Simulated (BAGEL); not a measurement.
# UHF/3-21G (density fitting with qzvpp-jkfit) run of SiNH2ClF (SMILES N[Si](F)Cl)

What is the vertical doublet–quartet gap of SiNH2ClF at UHF/3-21G (density fitting with qzvpp-jkfit)? 

The calculation is run with BAGEL 1.2.2.

30 further runs of the same task are left out: 30 set aside as unsound or not needed.

## (1) Starting point

SiNH2ClF: 6 atoms, total charge 0, spin state doublet. As SMILES, `N[Si](F)Cl`. The coordinates come from a PBE0-D4/def2-TZVP relaxation. This is one conformer, not always the lowest.

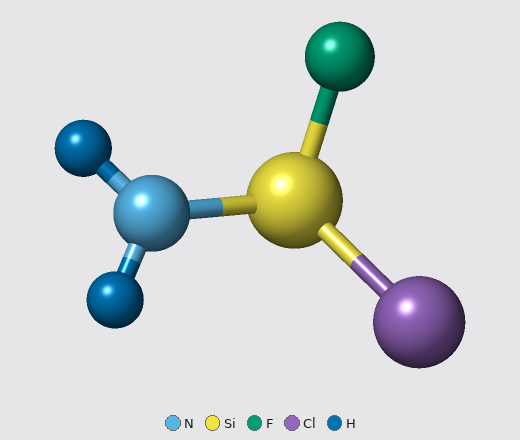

The structure, seen from a chosen angle (nitrogen blue, silicon yellow, fluorine teal, chlorine purple, hydrogen blue).

## (2) A single-point energy at UHF/3-21G (density fitting with qzvpp-jkfit)

Contents of job.json:

```json
{ "bagel" : [

{
  "title" : "molecule",
  "basis" : "3-21g",
  "df_basis" : "qzvpp-jkfit",
  "angstrom" : true,
  "geometry" : [
    { "atom" : "N", "xyz" : [   -0.453500,    0.751300,    0.053100 ] },
    { "atom" : "Si", "xyz" : [    0.437600,   -0.601100,   -0.475800 ] },
    { "atom" : "F", "xyz" : [    1.950700,   -0.348100,   -0.031300 ] },
    { "atom" : "Cl", "xyz" : [   -0.315600,   -2.258400,    0.480800 ] },
    { "atom" : "H", "xyz" : [   -1.460600,    0.711500,    0.073400 ] },
    { "atom" : "H", "xyz" : [   -0.116400,    1.680800,   -0.146500 ] }
  ]
},
{ "title" : "uhf", "nopen" : 1 },
{ "title" : "print", "file" : "orbitals.molden", "orbitals" : true }

]}
```

Started as:

```console
$ BAGEL_NUM_THREADS=1 BAGEL job.json > job.out
```

Output:

```text
* using 1 threads per process

  ===============================================================
  ===============================================================

  *** Geometry ***

  { "atom" : "N", "xyz" : [     -0.856991,      1.419751,      0.100344 ] },
  { "atom" : "Si", "xyz" : [      0.826944,     -1.135914,     -0.899132 ] },
  { "atom" : "F", "xyz" : [      3.686289,     -0.657814,     -0.059148 ] },
  { "atom" : "Cl", "xyz" : [     -0.596398,     -4.267757,      0.908580 ] },
  { "atom" : "H", "xyz" : [     -2.760134,      1.344540,      0.138706 ] },
  { "atom" : "H", "xyz" : [     -0.219964,      3.176252,     -0.276845 ] },

  Number of auxiliary basis functions:      446

  Since a DF basis is specified, we compute 2- and 3-index integrals:
    o Being stored without compression. Storage requirement is 0.008 GB

  Number of basis functions:       48
  Number of electrons      :       49

    * METHOD: MOLECULE                             0.14

  *** Open-shell HF ***

  === Nuclear Repulsion ===
   215.5842678658

      * DIIS with orbital gradients will be used.

  === UHF iteration (3-21g) ===
      0       -898.84160676          0.05484833           0.06
      1       -898.96317379          0.02999907           0.06
      2       -898.99144985          0.01687132           0.06
      3       -899.00275050          0.00077335           0.06
      4       -899.00301638          0.00029736           0.06
      5       -899.00305524          0.00010479           0.06
      6       -899.00306262          0.00003411           0.06
      7       -899.00306372          0.00002062           0.06
      8       -899.00306406          0.00000730           0.06
      9       -899.00306414          0.00000407           0.06
     10       -899.00306415          0.00000147           0.06
     11       -899.00306415          0.00000067           0.06
     12       -899.00306415          0.00000034           0.06
     13       -899.00306415          0.00000016           0.06
     14       -899.00306415          0.00000006           0.06
     15       -899.00306415          0.00000003           0.06
     16       -899.00306415          0.00000002           0.06
     17       -899.00306415          0.00000001           0.06
    * SCF iteration converged.

    * S^2 (UHF) is 0.7557

    * Permanent dipole moment:
           (    0.626643,    -1.233586,     1.006431) a.u.

    * METHOD: UHF                                  1.12

    * METHOD: PRINT                                0.01

  ===============================================================
```

Run time: 1.4 s. Hardware: 1 thread of Arm Neoverse V1, shared host.

## (3) The quartet, same level

Contents of input.json:

```json
{ "bagel" : [

{
  "title" : "molecule",
  "basis" : "3-21g",
  "df_basis" : "qzvpp-jkfit",
  "angstrom" : true,
  "geometry" : [
    { "atom" : "N", "xyz" : [      -0.453500,       0.751300,       0.053100 ] },
    { "atom" : "Si", "xyz" : [       0.437600,      -0.601100,      -0.475800 ] },
    { "atom" : "F", "xyz" : [       1.950700,      -0.348100,      -0.031300 ] },
    { "atom" : "Cl", "xyz" : [      -0.315600,      -2.258400,       0.480800 ] },
    { "atom" : "H", "xyz" : [      -1.460600,       0.711500,       0.073400 ] },
    { "atom" : "H", "xyz" : [      -0.116400,       1.680800,      -0.146500 ] }
  ]
},

{ "title" : "uhf", "nopen" : 3 },

{ "title" : "print", "file" : "orbitals.molden", "orbitals" : true }

]}
```

Started as:

```console
$ BAGEL_NUM_THREADS=1 BAGEL input.json > input.out
```

Output:

```text
* using 1 threads per process

  ===============================================================
  ===============================================================

  *** Geometry ***

  { "atom" : "N", "xyz" : [     -0.856991,      1.419751,      0.100344 ] },
  { "atom" : "Si", "xyz" : [      0.826944,     -1.135914,     -0.899132 ] },
  { "atom" : "F", "xyz" : [      3.686289,     -0.657814,     -0.059148 ] },
  { "atom" : "Cl", "xyz" : [     -0.596398,     -4.267757,      0.908580 ] },
  { "atom" : "H", "xyz" : [     -2.760134,      1.344540,      0.138706 ] },
  { "atom" : "H", "xyz" : [     -0.219964,      3.176252,     -0.276845 ] },

  Number of auxiliary basis functions:      446

  Since a DF basis is specified, we compute 2- and 3-index integrals:
    o Being stored without compression. Storage requirement is 0.008 GB

  Number of basis functions:       48
  Number of electrons      :       49

    * METHOD: MOLECULE                             0.18

  *** Open-shell HF ***

  === Nuclear Repulsion ===
   215.5842678658

      * DIIS with orbital gradients will be used.

  === UHF iteration (3-21g) ===
      0       -898.58126910          0.04241967           0.07
      1       -898.68634369          0.02548866           0.08
      2       -898.71073525          0.01484300           0.06
      3       -898.72078462          0.00139224           0.06
      4       -898.72196746          0.00063000           0.06
      5       -898.72231795          0.00034775           0.06
      6       -898.72253695          0.00022508           0.06
      7       -898.72265232          0.00013279           0.06
      8       -898.72270613          0.00005665           0.06
      9       -898.72271516          0.00002658           0.06
     10       -898.72271700          0.00001431           0.06
     11       -898.72271746          0.00000705           0.06
     12       -898.72271756          0.00000352           0.06
     13       -898.72271757          0.00000166           0.06
     14       -898.72271758          0.00000106           0.06
     15       -898.72271758          0.00000077           0.06
     16       -898.72271758          0.00000056           0.06
     17       -898.72271758          0.00000047           0.06
     18       -898.72271759          0.00000043           0.06
     19       -898.72271759          0.00000037           0.06
     20       -898.72271759          0.00000033           0.06
     21       -898.72271759          0.00000027           0.06
     22       -898.72271759          0.00000021           0.06
     23       -898.72271759          0.00000012           0.06
     24       -898.72271759          0.00000007           0.06
     25       -898.72271759          0.00000005           0.06
     26       -898.72271759          0.00000004           0.06
     27       -898.72271759          0.00000003           0.06
     28       -898.72271759          0.00000002           0.06
     29       -898.72271759          0.00000002           0.06
     30       -898.72271759          0.00000001           0.06
     31       -898.72271759          0.00000001           0.06
     32       -898.72271759          0.00000001           0.06
     33       -898.72271759          0.00000001           0.06
    * SCF iteration converged.

    * S^2 (UHF) is 3.7557

    * Permanent dipole moment:
           (    0.670683,    -1.126945,     0.573776) a.u.

    * METHOD: UHF                                  2.09

    * METHOD: PRINT                                0.01

  ===============================================================
```

It took 2.4 s on 1 thread of Arm Neoverse V1, shared host.

## (4) Results

Level: UHF/3-21G (density fitting with qzvpp-jkfit).

| quantity | value |
| --- | --- |
| doublet: total energy | -899.00306 Eh |
| doublet: dipole moment | 4.35 D |
| doublet: ⟨S²⟩ | 0.756 |
| quartet: total energy | -898.72272 Eh |
| quartet: dipole moment | 3.64 D |
| quartet: ⟨S²⟩ | 3.756 |
| vertical energy of the quartet above the doublet | 7.629 eV |

What this shows: At this shape the quartet lies 7.63 eV (176 kcal/mol) above the doublet.
